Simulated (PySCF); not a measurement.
# C3H6BrClGe: what the fields show

Input file:

```
{"job": {"kind": "uv", "xc": "B3LYP", "basis": "def2-SVPD", "nstates": 8, "ntriplets": 3}, "charge": 0, "multiplicity": 1}
Cl     0.210989    -2.683630     0.509454
C      0.068339    -0.927967     0.703256
C     -1.054465    -0.304044    -0.137328
C     -0.404575     1.018243    -0.541758
Br    -0.647792     2.358996     0.863211
Ge     1.419009     0.239001    -0.225491
H     -0.055870    -0.735405     1.768537
H     -1.212605    -0.901449    -1.037947
H     -2.009485    -0.209277     0.381767
H     -0.779135     1.465886    -1.458191
H      2.381995     1.097191     0.556742
H      2.084794    -0.418232    -1.408280
```

Launched as:

```sh
OMP_NUM_THREADS=1 python probes_run.py task.json out
```

Geometry: GFN2-xTB.

All numbers below come from B3LYP/def2-SVPD, SCF density, gas phase in PySCF 2.14.0.

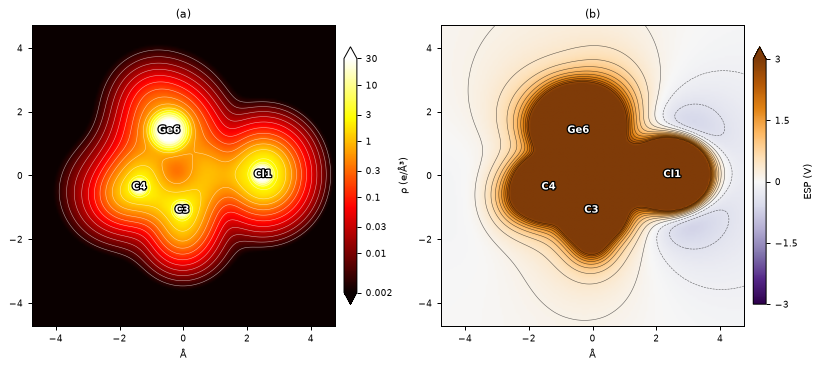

Figure 1. (a) total electron density; (b) molecular electrostatic potential on the plane of atoms C3, C4 and Ge6.

What does the map show?

Answer. The section cuts through Cl, C and Ge sites. C–C (1.53 Å): the density is about 1.7 e/Å³ at the midpoint. C–Ge (2.01 Å): ρ at the midpoint is about 0.8 e/Å³. In this plane, outside the dense part of the molecule, the potential is most negative (−0.7 V) near Cl1.

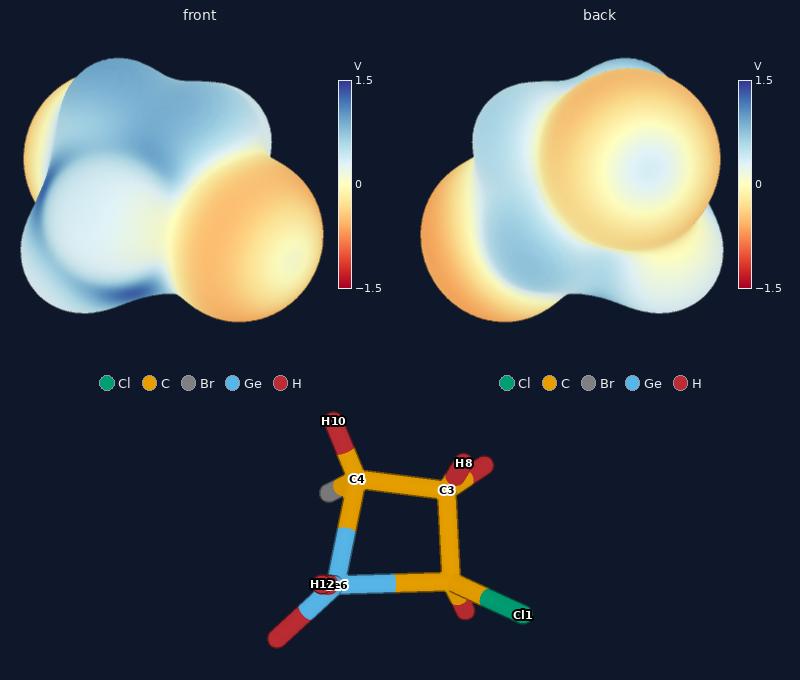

Figure 2. The electrostatic potential painted on the density surface at 0.001 e/bohr³, seen from the front and from behind; the colour scale runs from red (negative) to blue (positive). The bare structure is drawn below in the same view.

Where is the surface potential most negative and most positive?

Answer. The most negative region (about −0.6 V, or −14 kcal/mol for a unit charge) lies over Cl1, the most positive (about +1.2 V, or +28 kcal/mol for a unit charge) over Ge6. Br5 shows a σ-hole: about +0.3 V, or +7 kcal/mol for a unit charge at the tip opposite its bond, against about −0.3 V on its flanks.

What dipole moment does the calculation give?

Answer. Its dipole moment is 1.33 D.

Time and hardware: the TDDFT B3LYP/def2-SVPD run behind this (12 atoms in its input) took 90 s of wall time on one thread of Arm Neoverse N1, with a peak memory of 0.86 GiB. The host was shared with other jobs.
